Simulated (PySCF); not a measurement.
**NMR shielding calculation of C₄H₁₁BN₂S**

- system: C₄H₁₁BN₂S
- method: GIAO LDA/def2-SVP NMR shielding, non-relativistic, gas phase (PySCF 2.14.0)

The geometry comes from this level: GFN2-xTB. It belongs to a series of runs on one base structure; here: LDA/def2-SVP; grid level 1. Figures and captions count atoms from 1; the log counts them from 0 in places.

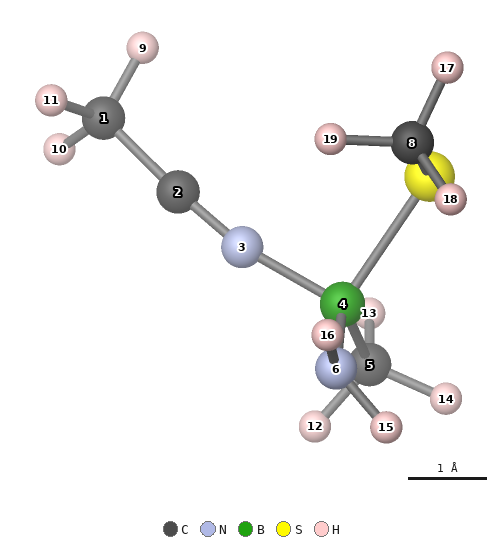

The structure (ball-and-stick view, seen at a tilt; atoms are numbered from 1 in the order of the input).

## Input file
```
{"job": {"kind": "nmr", "xc": "LDA", "basis": "def2-SVP", "pop": false, "grid": 1}, "charge": 0, "multiplicity": 1}
C     -1.852979     2.307150     1.204484
C     -1.266492     1.082063     0.766371
N     -0.740867     0.135110     0.375121
B     -0.021703    -0.906633    -0.454199
C     -1.019605    -1.368592    -1.639117
N      0.476649    -1.976560     0.400716
S      1.337333     0.373953    -1.200909
C      2.566294     0.388047     0.142899
H     -1.443923     3.134488     0.622320
H     -2.933656     2.267876     1.067356
H     -1.631172     2.463705     2.259987
H     -1.869970    -1.919369    -1.243480
H     -1.398765    -0.522601    -2.207086
H     -0.500289    -2.019544    -2.337123
H      0.674879    -2.855855    -0.044514
H      1.182217    -1.772570     1.090397
H      3.286121     1.166309    -0.089039
H      3.069424    -0.574479     0.189012
H      2.076701     0.606753     1.089344
```

The first line tells a small driver script what to run in PySCF; the rest is the geometry in Å.

Hardware: 1 CPU thread, shared host.

Command:
```bash
OMP_NUM_THREADS=1 python <driver script> task.json out
```

## Log
```
final grid: 69648 points
cycle   1  E = -687.0646519025  dE =  6.805e-01  |g| = 8.374e-01  |ddm| = 4.617e+00
cycle   2  E = -684.7870109555  dE =  2.278e+00  |g| = 2.544e+00  |ddm| = 5.054e+00
cycle   3  E = -687.1423031034  dE = -2.355e+00  |g| = 6.390e-01  |ddm| = 4.703e+00
cycle   4  E = -687.2569050247  dE = -1.146e-01  |g| = 1.327e-01  |ddm| = 8.737e-01
cycle   5  E = -687.2490521375  dE =  7.853e-03  |g| = 2.389e-01  |ddm| = 3.386e-01
cycle   6  E = -687.2614945258  dE = -1.244e-02  |g| = 3.610e-02  |ddm| = 1.717e-01
cycle   7  E = -687.2617934856  dE = -2.990e-04  |g| = 1.477e-02  |ddm| = 7.069e-02
cycle   8  E = -687.2618636252  dE = -7.014e-05  |g| = 3.847e-03  |ddm| = 3.165e-02
cycle   9  E = -687.2618668355  dE = -3.210e-06  |g| = 1.635e-03  |ddm| = 7.146e-03
cycle  10  E = -687.2618674941  dE = -6.586e-07  |g| = 5.754e-04  |ddm| = 3.076e-03
cycle  11  E = -687.2618675870  dE = -9.286e-08  |g| = 1.291e-04  |ddm| = 1.077e-03
cycle  12  E = -687.2618675894  dE = -2.467e-09  |g| = 8.520e-05  |ddm| = 2.166e-04
cycle  13  E = -687.2618675915  dE = -2.033e-09  |g| = 9.016e-06  |ddm| = 1.118e-04
cycle  14  E = -687.2618675915  dE =  1.137e-11  |g| = 1.211e-05  |ddm| = 2.342e-05
converged SCF energy = -687.2618675915

GIAO shielding tensors (ppm)
atom      isotropic    diamagn.    paramagn.     s11        s22        s33       span
  0 C      194.824     256.538     -61.714    185.476    189.351    209.645     24.169
  1 C       76.827     282.466    -205.640      1.334     39.759    189.387    188.054
  2 N       55.091     311.547    -256.456    -85.778    -73.290    324.340    410.118
  3 B      112.658     201.717     -89.059     99.222    114.508    124.245     25.023
  4 C      183.807     242.367     -58.559    172.299    180.764    198.360     26.062
  5 N      260.199     303.686     -43.487    228.574    265.286    286.736     58.163
  6 S      490.434    1057.691    -567.257    266.760    526.593    677.948    411.187
  7 C      179.360     248.388     -69.028    171.552    173.192    193.336     21.784
  8 H       29.302      30.958      -1.656     24.787     27.794     35.326     10.539
  9 H       29.211      27.249       1.962     23.924     27.115     36.593     12.669
 10 H       29.120      28.841       0.279     24.316     27.223     35.820     11.504
 11 H       30.966      29.216       1.750     27.696     28.036     37.167      9.471
 12 H       31.176      30.468       0.708     27.630     29.580     36.318      8.688
 13 H       31.100      29.451       1.649     27.356     28.813     37.130      9.774
 14 H       32.089      29.857       2.231     24.179     28.964     43.123     18.943
 15 H       31.242      31.592      -0.350     23.592     29.301     40.833     17.241
 16 H       29.419      30.215      -0.796     24.296     26.814     37.146     12.851
 17 H       29.251      30.709      -1.459     23.967     27.274     36.510     12.543
 18 H       29.583      33.205      -3.623     24.491     28.469     35.788     11.297
```

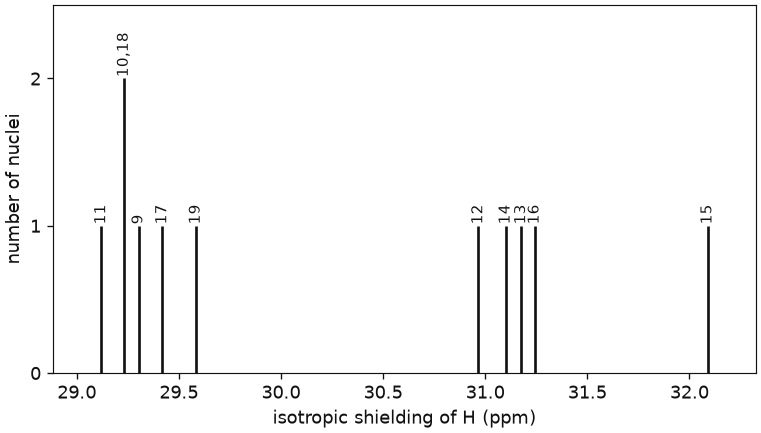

Isotropic shieldings of the hydrogen nuclei in this fixed geometry, labelled by atom number; shielding grows to the right, so chemical shift grows to the left. The least shielded is H11 (29.1 ppm), the most shielded H15 (32.1 ppm).

## Results in brief

| quantity | value |
| --- | --- |
| outcome | converged |
| total energy | −687.261868 hartree |
| HOMO | −3.99 eV |
| LUMO | −1.64 eV |
| dipole moment | 5.76 D |
| isotropic shielding, C | 76.8 to 194.8 ppm |
| isotropic shielding, N | 55.1 to 260.2 ppm |
| isotropic shielding, B | 112.7 ppm |
| isotropic shielding, S | 490.4 ppm |
| isotropic shielding, H | 29.1 to 32.1 ppm |
| wall time | 17 s |
| peak memory | 0.59 GiB |

## Notes

Settings chosen away from the usual ones: LDA/def2-SVP; grid level 1.

Hardware: one thread of Intel Xeon 6975P-C. The machine was shared with other jobs.
